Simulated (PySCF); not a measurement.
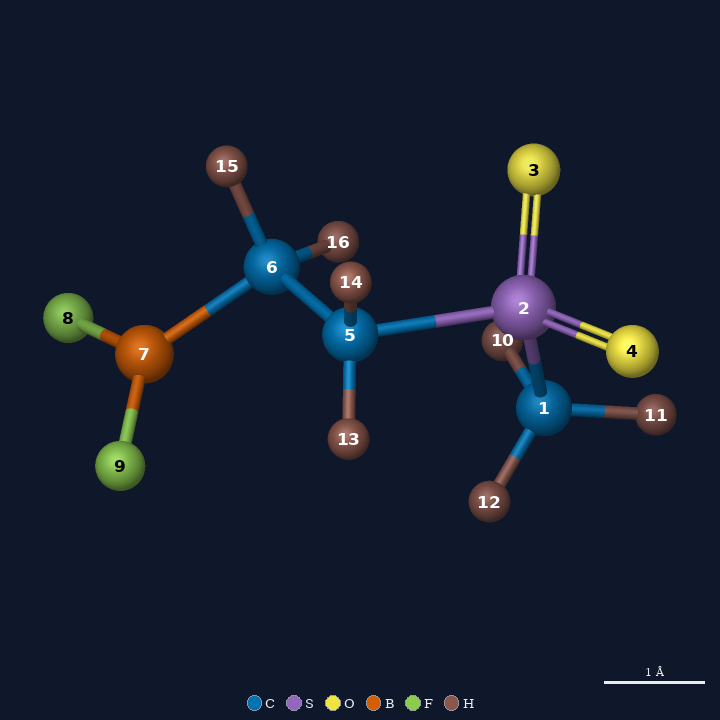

Atoms carry their numbers in the input. Geometry: a frame of a GFN2-xTB molecular-dynamics simulation, not a minimum.

Estimate the angles S2–C1–H11, S2–C1–H12, S2–C5–C6, O4–S2–C5, C5–C6–H15, C5–C6–H16, C6–C5–H13, C6–C5–H14, C6–B7–F8, C6–B7–F9, B7–C6–H15, B7–C6–H16.

```
    angle  degrees
S2–C1–H11    108.3
S2–C1–H12    108.6
 S2–C5–C6    105.8
 O4–S2–C5    122.2
C5–C6–H15    109.2
C5–C6–H16    109.1
C6–C5–H13    124.0
C6–C5–H14    114.0
 C6–B7–F8    119.6
 C6–B7–F9    119.2
B7–C6–H15    104.3
B7–C6–H16    116.3
```

Time and hardware: the PBE0/pcSseg-1 NMR shielding run behind this (16 atoms in its input) took 25 s on one thread of Arm Neoverse V2, with a peak memory of 0.89 GiB. The host was shared with other jobs, which can slow a run.
